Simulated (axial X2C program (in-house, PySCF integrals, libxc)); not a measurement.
# Relativistic diatomic calculation, with input and output: ITe⁺

System: ITe⁺. The reference is closed-shell ITe⁺; the roots are vertical excitation energies. The distance is the PBE0 minimum at charge 1.
Method: EOM-EE-CCSD, two-component X2C with atomic mean-field Coulomb and Gaunt terms, I dyall-acv3z, Te dyall-acv3z (cores contracted) (axial X2C program (in-house, PySCF integrals, libxc)).

### The input
```
{"zs": [53, 52], "q": 1, "bas": ["dyall-acv3z", "dyall-acv3z"], "r0": 2.69, "eom": "ee", "thr": -1.0, "nmax": 88}
```

The line is the task of a batch: nuclear charges, charge, bases, a first guess of the distance and further settings. This report covers the levels named above. The log is that of the reference distance 2.577 Å.

Hardware: 1 thread of Arm Neoverse N1, 24 GiB of memory available, shared host.

Launched within a batch (the task file carries these settings):
```bash
python <driver script> task.json out
```

### Log
```
two-component X2C + atomic mean field  HF
basis functions 280  fitting functions 1387  grid points 5802
iter        total energy     max residual
   1     -13897.561197660     4.10e-01
   2     -13897.596666304     7.24e-03
   3     -13897.598213991     1.85e-02
   4     -13897.598804383     6.04e-03
   5     -13897.599030354     3.01e-03
   6     -13897.599093062     2.34e-03
   7     -13897.599102676     3.33e-04
   8     -13897.599103854     1.33e-04
   9     -13897.599104030     8.90e-05
  10     -13897.599104081     1.34e-05
  11     -13897.599104088     1.16e-05
  12     -13897.599104089     3.10e-06
  13     -13897.599104089     7.71e-07
converged
one-electron -20160.37555027  Coulomb 6059.94394144  exact exchange -354.72952548  xc functional 0.00000000  nuclear repulsion 565.93418444  atomic mean-field constant -8.37215423
correlated 12  virtual 364  natural virtual 88  E(MP2) -0.252527746  MP2 remainder -0.033215112
iter   CCSD correlation   residual
   1     -0.236583827   1.65e-01
   2     -0.245531655   8.62e-02
   3     -0.249966570   5.31e-02
   4     -0.250591464   2.82e-02
   5     -0.250968790   1.18e-02
   6     -0.251001037   5.16e-03
   7     -0.251012845   2.40e-03
   8     -0.251017717   1.15e-03
   9     -0.251008376   5.65e-04
  10     -0.251010278   2.79e-04
  11     -0.251009748   1.21e-04
  12     -0.251011449   4.42e-05
  13     -0.251011478   2.02e-05
  14     -0.251011724   1.10e-05
  15     -0.251011822   5.95e-06
  16     -0.251011859   2.98e-06
  17     -0.251011891   1.25e-06
  18     -0.251011893   5.94e-07
(T) -0.014082833076080083  T1 0.0436  D1 0.1020  max T2 0.169
EOM-EE-CCSD roots
2*Omega      energy/Eh   energy/eV  one-particle weight
    0       0.07595356      2.0668      0.926
    0       0.10336909      2.8128      0.686
    0       0.11420381      3.1076      0.923
    0       0.11937451      3.2483      0.812
    0       0.14521952      3.9516      0.264
    2       0.00470310      0.1280      0.952
    2       0.11190399      3.0451      0.905
    2       0.12343807      3.3589      0.912
    2       0.14651157      3.9868      0.917
    4       0.02846900      0.7747      0.944
    4       0.11731388      3.1923      0.884
    4       0.13658473      3.7167      0.927
    6       0.07622063      2.0741      0.930
```

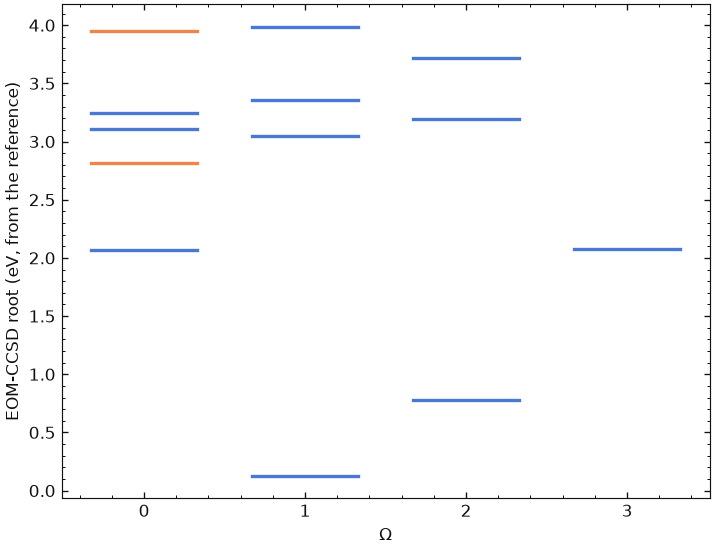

EOM-CCSD roots by Ω at 2.58 Å; roots whose one-particle weight is under 0.8 have the second colour. The lowest has Ω = 1 and lies at 0.128 eV, with one-particle weight 0.95. 2 of the 13 roots are less well described at this level.

### Results in brief

- outcome: converged
- HF energy of the reference ITe⁺: −13897.59910 hartree
- MP2 energy of the reference ITe⁺: −13897.85163 hartree
- CCSD energy of the reference ITe⁺ (with the MP2 share of the virtual spinors left out of the coupled-cluster step): −13897.88333 hartree
- CCSD(T) energy of the reference ITe⁺: −13897.89741 hartree
- T1 diagnostic (spinor form; for a closed shell √2 times the usual value): 0.044
- wall time: 54 s
- peak memory: 0.82 GiB
